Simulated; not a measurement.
## Run report: GaSb₂B, molecular dynamics (part 1 of 2)

System: GaSb₂B (R3m, 4 atoms in the cell).
Method: DFT, r2SCAN, plane waves, PAW, no spin polarisation.

The structure was built on a prototype by a generator; it need not be a known phase. The geometry comes from this level: r2SCAN. It belongs to a series of runs on one base structure; here: NVT, Nosé–Hoover thermostat at 1000 K. Figures and captions count atoms from 1; the log counts them from 0 in places.

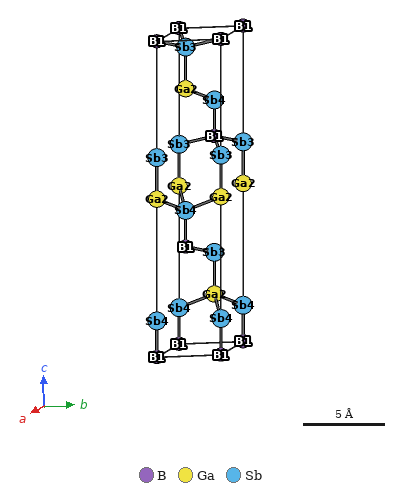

*The structure as given in the input (ball-and-stick view of the cell 3 times as large as that of the calculation, set on its symmetry axes, seen slightly off an axis; atoms are numbered from 1 in the order of the input).*

### Input file
```yaml
crystal:
  lattice:
    - [2.0105223719, 1.1607756326, 6.6608454664]
    - [-2.0105223719, 1.1607756326, 6.6608454664]
    - [0.0, -2.3215512653, 6.6608454664]
  atoms:
    - { symbol: B, position: [0.9990298534, -0.0009701466, -0.0009701466] }
    - { symbol: Ga, position: [0.4989202954, 0.4989202954, 0.4989202954] }
    - { symbol: Sb, position: [0.3673575981, 0.3673575981, 0.3673575981] }
    - { symbol: Sb, position: [0.8846922531, 0.8846922531, 0.8846922531] }
kpoints:
  mp_grid: { grid: [4, 4, 4] }
hamiltonian:
  xc: r2scan
scf:
  occupations: { method: fermi_dirac, width: 0.086 }
md:
  ensemble: nvt_nose_hoover
  temperature: 1000
  timestep: 1.5
  n_steps: 40
  initial_velocities: maxwell_boltzmann
  seed: 7284
```

Run on 4 threads of Arm Neoverse N1, 60 GiB of memory available, shared host.

Launched with:
```bash
dft run input.yaml --threads 4 --pin off --max-ram 3686MiB --backend cpu --events-out ev --progress --plain --runs-dir out
```

### Log
```
Warning: md: disabling space-group detection — thermal motion breaks the input geometry's symmetry, so no spatial operation reduces the k-mesh or symmetrises the density; time reversal is kept, so that k and −k are solved as one point where they differ and the mesh holds both, and exact exchange and, on two spinor components, a DFT+U term hold to it where the run has them: on two components no moment then forms, and a state that bears one, which a typed moment (crystal.atoms[].spin; refused beside efield: under a hybrid functional) reaches, can lie lower, under hf by electronvolts; crystal.symmetry.detect: false (a key that needs symmetry detection or time reversal refuses this as the deck is read) with time_reversal: false beside it drops time reversal too
basis.fft_grid_basis auto: the FFT boxes are laid along the combinations [[1, 0, -1], [0, 1, -1], [0, 0, 1]] of the cell's own vectors, 4.021, 4.021 and 7.054 Å long. The dense box has 30×30×54 points. Along the cell's own vectors, as sized, it would have 54×54×54, 3.24 times as many. Of the 6 symmetry operations that the crystal satisfies within crystal.symmetry.tolerance (time reversal apart; of a slab, those that keep its plane) the dense box along the cell's own vectors carries 6, and the one as laid loses 4 of those. basis.fft_grid_basis: typed keeps the cell's own vectors: state it where this run's energies or levels are differenced outside the engine with another run's, or held beside a run that keeps those vectors.
Engine: dft, aarch64-unknown-linux-gnu
Pseudopotentials: kind: paw
Pseudopotential: B, paw, valence charge 3, recommended cutoff 500 eV (meta_gga), B.paw
Pseudopotential: Ga, paw, valence charge 13, recommended cutoff 500 eV (meta_gga), Ga.paw
Pseudopotential: Sb, paw, valence charge 15, recommended cutoff 500 eV (meta_gga), Sb.paw
Functional definition: r2SCAN
  parameter k0 = 0.174
  parameter k1 = 0.065
  parameter a1 = 4.9479
  exchange = r2scan_x(k0 = k0, k1 = k1, a1 = a1)
  correlation = r2scan_c
Crystal: 4 atoms, lattice volume = 93.269 Å³
Basis set: ecut = 500 eV, 2401 PW (Γ), FFT grids on a1−a3, a2−a3, a3, exchange–correlation on 120×120×216 points (64 copies of the dense FFT grid, shifted against one another)
Bands: 28, of which v1, the nominal top of the filled ones, is band 23 counted from 1 (22 counted from 0)
Symmetry: 1 space group operations
k-points: 36 of 64 (time reversal used)
Non-local potential: B, projectors of the file, l = 0: 2, l = 1: 2, l = 2: 1
Non-local potential: Ga, projectors of the file, l = 0: 2, l = 1: 2, l = 2: 3, l = 3: 1
Non-local potential: Sb, projectors of the file, l = 0: 2, l = 1: 2, l = 2: 2, l = 3: 2
PAW form: soft (Blöchl's): semilocal exchange-correlation on the pseudo side does not see the compensation charge
PAW frozen core: B, regenerated for the run's functional (the file was generated under x = pbe(κ = 0.804, μ = 0.2195149727645171), c = pbe(β = 0.06672455060314922))
PAW frozen core: Ga, regenerated for the run's functional (the file was generated under x = pbe(κ = 0.804, μ = 0.2195149727645171), c = pbe(β = 0.06672455060314922))
PAW frozen core: Sb, regenerated for the run's functional (the file was generated under x = pbe(κ = 0.804, μ = 0.2195149727645171), c = pbe(β = 0.06672455060314922))
PAW one-centre angular grid: B, 302 points (default); XC on 160 Gauss nodes
PAW one-centre angular grid: Ga, 590 points (default); XC on 160 Gauss nodes
PAW one-centre angular grid: Sb, 590 points (default); XC on 160 Gauss nodes
Initial density: superposition of atomic densities (neutral atoms: chi_scale 0, normalization atom), corrected by the library's trained network
Initial wavefunctions: pseudopotential atomic-orbital guess
Functional: x = r2scan, c = r2scan; τ floored in thin density (d = 2e-4 eV/Å³)
SCF iter   1: F=—  HF=-16943.984083 eV  |F-HF|=—  |Δ(HF+E_count)|=         —  Δρ=7.65e-3  dr2=4.12e-2  dr2_τ=5.15e-2  ethr=1.77e-3  ⟨swp⟩=6.1  Hψ=4512  notcnv=0
preconditioner: auto → LDOS  [metal: Δε(μ)=0.099 eV  Ē_g=12.745 eV  σ=0.086 eV  W_gap=0.28  n_scr=28 (ndim 8)  ℏωp=19.6 eV  f_vac=0.032  D(μ)=0.53/eV (n_scr^D=2)  β→1.0]
SCF iter   2: F=—  HF=-16944.039490 eV  |F-HF|=—  |Δ(HF+E_count)|=   5.54e-2  Δρ=6.05e-3  dr2=5.84e-2  dr2_τ=6.08e-4  ethr=8.97e-5  ⟨swp⟩=3.8  Hψ=2433  notcnv=0
SCF iter   3: F=—  HF=-16944.013926 eV  |F-HF|=—  |Δ(HF+E_count)|=   2.56e-2  Δρ=1.56e-3  dr2=6.98e-3  dr2_τ=4.63e-5  ethr=8.97e-5  ⟨swp⟩=2.2  Hψ=1665  notcnv=0
SCF iter   4: F=—  HF=-16944.012082 eV  |F-HF|=—  |Δ(HF+E_count)|=   1.84e-3  Δρ=6.41e-4  dr2=4.33e-4  dr2_τ=1.22e-5  ethr=1.52e-5  ⟨swp⟩=2.0  Hψ=1659  notcnv=0
SCF iter   5: F=—  HF=-16944.011898 eV  |F-HF|=—  |Δ(HF+E_count)|=   1.84e-4  Δρ=1.24e-4  dr2=2.42e-5  dr2_τ=5.69e-7  ethr=9.41e-7  ⟨swp⟩=2.0  Hψ=1659  notcnv=0
SCF iter   6: F=—  HF=-16944.011893 eV  |F-HF|=—  |Δ(HF+E_count)|=   4.64e-6  Δρ=2.98e-5  dr2=6.74e-7  dr2_τ=4.14e-8  ethr=5.27e-8  ⟨swp⟩=2.0  Hψ=1480  notcnv=0
SCF iter   7: F=—  HF=-16944.011898 eV  |F-HF|=—  |Δ(HF+E_count)|=   4.18e-6  Δρ=9.57e-6  dr2=6.04e-8  dr2_τ=4.46e-9  ethr=1.46e-9  ⟨swp⟩=2.0  Hψ=1847  notcnv=0
SCF iter   8: F=—  HF=-16944.011898 eV  |F-HF|=—  |Δ(HF+E_count)|=   3.29e-8  Δρ=2.76e-6  dr2=4.12e-9  dr2_τ=2.19e-10  ethr=1.31e-10  ⟨swp⟩=2.0  Hψ=1841  notcnv=0
SCF iter   9: F=-16944.011898 eV  HF=-16944.011898 eV  |F-HF|=1.02e-10  |Δ(HF+E_count)|=   6.15e-9  Δρ=5.38e-7  dr2=2.23e-10  dr2_τ=1.22e-11  ethr=8.70e-12  ⟨swp⟩=5.0  Hψ=3410  notcnv=0
SCF 1 converged in 9 iterations: F = -16944.011898 eV  dr2 = 2.23e-10
  greatest PAW one-centre occupation: 0.993 electrons in one spin orbital (limit 2), on the Sb atom at site 3 (counted from 0), in its partial waves of l = 2
md step     0: t =     0.00 fs  T =  1000.0 K  F+E_penalty+E_count = -16944.01189770 eV  E_kin = 0.387780 eV  conserved = -16943.62411771 eV  (9 SCF iters)
Initial density: handed on by an earlier stage of this run
Initial wavefunctions: those handed on with the density
iter 1 solved again at ethr=6.50e-7 eV; its pass at ethr=3.10e-3 eV (dr2=2.99e-4 eV) is discarded
SCF iter   1: F=—  HF=-16944.008682 eV  |F-HF|=—  |Δ(HF+E_count)|=         —  Δρ=6.76e-4  dr2=3.22e-4  dr2_τ=1.87e-3  ethr=6.50e-7  ⟨swp⟩=2.8  Hψ=6085  notcnv=0
preconditioner: auto → LDOS  [metal: Δε(μ)=0.103 eV  Ē_g=12.623 eV  σ=0.086 eV  W_gap=0.29  n_scr=28 (ndim 8)  ℏωp=19.6 eV  f_vac=0.032  D(μ)=0.53/eV (n_scr^D=2)  β→1.0]
SCF iter   2: F=—  HF=-16944.010463 eV  |F-HF|=—  |Δ(HF+E_count)|=   1.78e-3  Δρ=3.55e-4  dr2=2.18e-4  dr2_τ=3.40e-6  ethr=6.50e-7  ⟨swp⟩=2.2  Hψ=1853  notcnv=0
SCF iter   3: F=—  HF=-16944.010410 eV  |F-HF|=—  |Δ(HF+E_count)|=   5.30e-5  Δρ=1.38e-4  dr2=4.16e-5  dr2_τ=5.57e-7  ethr=4.75e-7  ⟨swp⟩=2.1  Hψ=1816  notcnv=0
SCF iter   4: F=—  HF=-16944.010406 eV  |F-HF|=—  |Δ(HF+E_count)|=   4.29e-6  Δρ=6.54e-5  dr2=1.28e-5  dr2_τ=2.09e-7  ethr=9.05e-8  ⟨swp⟩=2.0  Hψ=1854  notcnv=0
SCF iter   5: F=—  HF=-16944.010410 eV  |F-HF|=—  |Δ(HF+E_count)|=   4.28e-6  Δρ=2.38e-5  dr2=1.71e-6  dr2_τ=9.05e-9  ethr=2.79e-8  ⟨swp⟩=2.0  Hψ=1154  notcnv=0
SCF iter   6: F=—  HF=-16944.010410 eV  |F-HF|=—  |Δ(HF+E_count)|=   3.31e-7  Δρ=7.00e-6  dr2=1.34e-7  dr2_τ=1.19e-9  ethr=3.72e-9  ⟨swp⟩=2.6  Hψ=1556  notcnv=0
SCF iter   7: F=-16944.010410 eV  HF=-16944.010410 eV  |F-HF|=1.96e-9  |Δ(HF+E_count)|=   2.81e-8  Δρ=1.48e-6  dr2=3.73e-9  dr2_τ=1.62e-11  ethr=8.70e-12  ⟨swp⟩=3.8  Hψ=4829  notcnv=0
SCF 2 converged in 7 iterations: F = -16944.010410 eV  dr2 = 3.73e-9
md step     1: t =     1.50 fs  T =   996.2 K  F+E_penalty+E_count = -16944.01041008 eV  E_kin = 0.386297 eV  conserved = -16943.62411330 eV  (7 SCF iters)
[... from here on the SCF iterations and repeated set-up lines of each step are left out, up to the last step ...]
SCF 3 converged in 8 iterations: F = -16944.006527 eV  dr2 = 1.66e-10
md step     2: t =     3.00 fs  T =   986.2 K  F+E_penalty+E_count = -16944.00652652 eV  E_kin = 0.382428 eV  conserved = -16943.62409909 eV  (8 SCF iters)
SCF 4 converged in 8 iterations: F = -16944.000479 eV  dr2 = 1.66e-10
md step     3: t =     4.50 fs  T =   970.7 K  F+E_penalty+E_count = -16944.00047921 eV  E_kin = 0.376407 eV  conserved = -16943.62407605 eV  (8 SCF iters)
SCF 5 converged in 8 iterations: F = -16943.992642 eV  dr2 = 1.89e-10
md step     4: t =     6.00 fs  T =   950.6 K  F+E_penalty+E_count = -16943.99264198 eV  E_kin = 0.368609 eV  conserved = -16943.62404559 eV  (8 SCF iters)
SCF 6 converged in 3 iterations: F = -16943.983506 eV  dr2 = 9.08e-10
md step     5: t =     7.50 fs  T =   927.1 K  F+E_penalty+E_count = -16943.98350568 eV  E_kin = 0.359525 eV  conserved = -16943.62400980 eV  (3 SCF iters)
SCF 7 converged in 3 iterations: F = -16943.973645 eV  dr2 = 3.47e-10
md step     6: t =     9.00 fs  T =   901.9 K  F+E_penalty+E_count = -16943.97364524 eV  E_kin = 0.349730 eV  conserved = -16943.62397114 eV  (3 SCF iters)
SCF 8 converged in 2 iterations: F = -16943.963680 eV  dr2 = 3.70e-9
md step     7: t =    10.50 fs  T =   876.4 K  F+E_penalty+E_count = -16943.96368030 eV  E_kin = 0.339846 eV  conserved = -16943.62393228 eV  (2 SCF iters)
SCF 9 converged in 3 iterations: F = -16943.954233 eV  dr2 = 6.50e-11
md step     8: t =    12.00 fs  T =   852.3 K  F+E_penalty+E_count = -16943.95423267 eV  E_kin = 0.330495 eV  conserved = -16943.62389593 eV  (3 SCF iters)
SCF 10 converged in 3 iterations: F = -16943.945883 eV  dr2 = 1.64e-10
md step     9: t =    13.50 fs  T =   831.0 K  F+E_penalty+E_count = -16943.94588326 eV  E_kin = 0.322256 eV  conserved = -16943.62386468 eV  (3 SCF iters)
SCF 11 converged in 7 iterations: F = -16943.939131 eV  dr2 = 3.41e-10
md step    10: t =    15.00 fs  T =   813.9 K  F+E_penalty+E_count = -16943.93913092 eV  E_kin = 0.315630 eV  conserved = -16943.62384085 eV  (7 SCF iters)
SCF 12 converged in 3 iterations: F = -16943.934356 eV  dr2 = 1.51e-9
md step    11: t =    16.50 fs  T =   802.0 K  F+E_penalty+E_count = -16943.93435608 eV  E_kin = 0.310997 eV  conserved = -16943.62382626 eV  (3 SCF iters)
SCF 13 converged in 3 iterations: F = -16943.931792 eV  dr2 = 1.37e-9
md step    12: t =    18.00 fs  T =   795.8 K  F+E_penalty+E_count = -16943.93179156 eV  E_kin = 0.308589 eV  conserved = -16943.62382224 eV  (3 SCF iters)
SCF 14 converged in 2 iterations: F = -16943.931503 eV  dr2 = 2.81e-9
md step    13: t =    19.50 fs  T =   795.5 K  F+E_penalty+E_count = -16943.93150324 eV  E_kin = 0.308475 eV  conserved = -16943.62382932 eV  (2 SCF iters)
SCF 15 converged in 3 iterations: F = -16943.933382 eV  dr2 = 1.81e-9
md step    14: t =    21.00 fs  T =   800.8 K  F+E_penalty+E_count = -16943.93338233 eV  E_kin = 0.310548 eV  conserved = -16943.62384701 eV  (3 SCF iters)
SCF 16 converged in 3 iterations: F = -16943.937151 eV  dr2 = 1.38e-9
md step    15: t =    22.50 fs  T =   811.1 K  F+E_penalty+E_count = -16943.93715074 eV  E_kin = 0.314531 eV  conserved = -16943.62387413 eV  (3 SCF iters)
SCF 17 converged in 3 iterations: F = -16943.942380 eV  dr2 = 8.30e-10
md step    16: t =    24.00 fs  T =   825.2 K  F+E_penalty+E_count = -16943.94237958 eV  E_kin = 0.319998 eV  conserved = -16943.62390882 eV  (3 SCF iters)
SCF 18 converged in 2 iterations: F = -16943.948520 eV  dr2 = 1.98e-9
md step    17: t =    25.50 fs  T =   841.7 K  F+E_penalty+E_count = -16943.94852015 eV  E_kin = 0.326404 eV  conserved = -16943.62394860 eV  (2 SCF iters)
SCF 19 converged in 3 iterations: F = -16943.954945 eV  dr2 = 6.25e-10
md step    18: t =    27.00 fs  T =   859.1 K  F+E_penalty+E_count = -16943.95494495 eV  E_kin = 0.333123 eV  conserved = -16943.62399020 eV  (3 SCF iters)
SCF 20 converged in 2 iterations: F = -16943.960996 eV  dr2 = 2.64e-9
md step    19: t =    28.50 fs  T =   875.5 K  F+E_penalty+E_count = -16943.96099593 eV  E_kin = 0.339499 eV  conserved = -16943.62403032 eV  (2 SCF iters)
SCF 21 converged in 8 iterations: F = -16943.966035 eV  dr2 = 3.76e-9
md step    20: t =    30.00 fs  T =   889.4 K  F+E_penalty+E_count = -16943.96603539 eV  E_kin = 0.344895 eV  conserved = -16943.62406601 eV  (8 SCF iters)
SCF 22 converged in 3 iterations: F = -16943.969495 eV  dr2 = 1.70e-9
md step    21: t =    31.50 fs  T =   899.3 K  F+E_penalty+E_count = -16943.96949542 eV  E_kin = 0.348744 eV  conserved = -16943.62409426 eV  (3 SCF iters)
SCF 23 converged in 4 iterations: F = -16943.970921 eV  dr2 = 6.85e-10
md step    22: t =    33.00 fs  T =   904.1 K  F+E_penalty+E_count = -16943.97092111 eV  E_kin = 0.350589 eV  conserved = -16943.62411310 eV  (4 SCF iters)
SCF 24 converged in 3 iterations: F = -16943.970004 eV  dr2 = 1.06e-9
md step    23: t =    34.50 fs  T =   902.9 K  F+E_penalty+E_count = -16943.97000378 eV  E_kin = 0.350120 eV  conserved = -16943.62412131 eV  (3 SCF iters)
SCF 25 converged in 3 iterations: F = -16943.966601 eV  dr2 = 7.29e-10
md step    24: t =    36.00 fs  T =   895.3 K  F+E_penalty+E_count = -16943.96660135 eV  E_kin = 0.347193 eV  conserved = -16943.62411840 eV  (3 SCF iters)
SCF 26 converged in 3 iterations: F = -16943.960745 eV  dr2 = 7.09e-10
md step    25: t =    37.50 fs  T =   881.5 K  F+E_penalty+E_count = -16943.96074458 eV  E_kin = 0.341835 eV  conserved = -16943.62410506 eV  (3 SCF iters)
SCF 27 converged in 3 iterations: F = -16943.952629 eV  dr2 = 4.24e-10
md step    26: t =    39.00 fs  T =   861.9 K  F+E_penalty+E_count = -16943.95262937 eV  E_kin = 0.334240 eV  conserved = -16943.62408269 eV  (3 SCF iters)
SCF 28 converged in 2 iterations: F = -16943.942596 eV  dr2 = 3.28e-9
md step    27: t =    40.50 fs  T =   837.4 K  F+E_penalty+E_count = -16943.94259634 eV  E_kin = 0.324745 eV  conserved = -16943.62405306 eV  (2 SCF iters)
SCF 29 converged in 3 iterations: F = -16943.931101 eV  dr2 = 1.04e-9
md step    28: t =    42.00 fs  T =   809.2 K  F+E_penalty+E_count = -16943.93110101 eV  E_kin = 0.313804 eV  conserved = -16943.62401863 eV  (3 SCF iters)
SCF 30 converged in 2 iterations: F = -16943.918677 eV  dr2 = 2.30e-9
md step    29: t =    43.50 fs  T =   778.7 K  F+E_penalty+E_count = -16943.91867690 eV  E_kin = 0.301947 eV  conserved = -16943.62398186 eV  (2 SCF iters)
SCF 31 converged in 7 iterations: F = -16943.905896 eV  dr2 = 4.11e-10
md step    30: t =    45.00 fs  T =   747.2 K  F+E_penalty+E_count = -16943.90589593 eV  E_kin = 0.289745 eV  conserved = -16943.62394540 eV  (7 SCF iters)
SCF 32 converged in 3 iterations: F = -16943.893328 eV  dr2 = 1.33e-9
md step    31: t =    46.50 fs  T =   716.3 K  F+E_penalty+E_count = -16943.89332826 eV  E_kin = 0.277769 eV  conserved = -16943.62391162 eV  (3 SCF iters)
SCF 33 converged in 3 iterations: F = -16943.881505 eV  dr2 = 5.01e-10
md step    32: t =    48.00 fs  T =   687.4 K  F+E_penalty+E_count = -16943.88150523 eV  E_kin = 0.266548 eV  conserved = -16943.62388247 eV  (3 SCF iters)
SCF 34 converged in 3 iterations: F = -16943.870887 eV  dr2 = 1.66e-9
md step    33: t =    49.50 fs  T =   661.6 K  F+E_penalty+E_count = -16943.87088676 eV  E_kin = 0.256544 eV  conserved = -16943.62385957 eV  (3 SCF iters)
SCF 35 converged in 3 iterations: F = -16943.861835 eV  dr2 = 4.76e-11
md step    34: t =    51.00 fs  T =   639.9 K  F+E_penalty+E_count = -16943.86183534 eV  E_kin = 0.248122 eV  conserved = -16943.62384407 eV  (3 SCF iters)
SCF 36 converged in 2 iterations: F = -16943.854598 eV  dr2 = 2.22e-9
```

Cost: the r2SCAN dynamics run behind this (4 atoms in its input) took 4.3 min (wall time) on 4 threads of Arm Neoverse N1. The machine was shared, and the program was a development build.
